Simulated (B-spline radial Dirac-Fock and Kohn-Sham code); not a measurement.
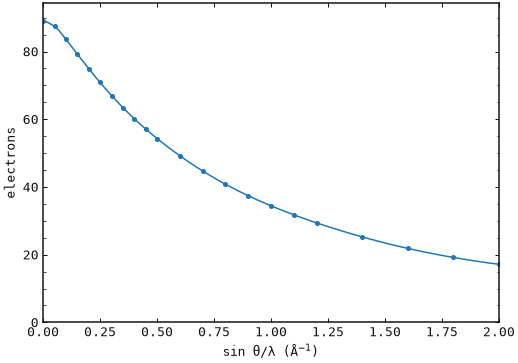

The X-ray form factor f against sin θ/λ. It refers to thorium in charge state +1 (Th⁺) in the configuration [Rn] 6d1 7s2. Level of theory: the spherical Dirac–Fock density (average of configuration); calculated with a radial B-spline solver.

What is f at sin θ/λ = 1.00 Å⁻¹?

Answer. 34.4 electrons.

How many electrons does the species have?

Answer. 89, the value of f at zero angle.

Where has f fallen to half its forward value?

Answer. Near sin θ/λ = 0.71 Å⁻¹.
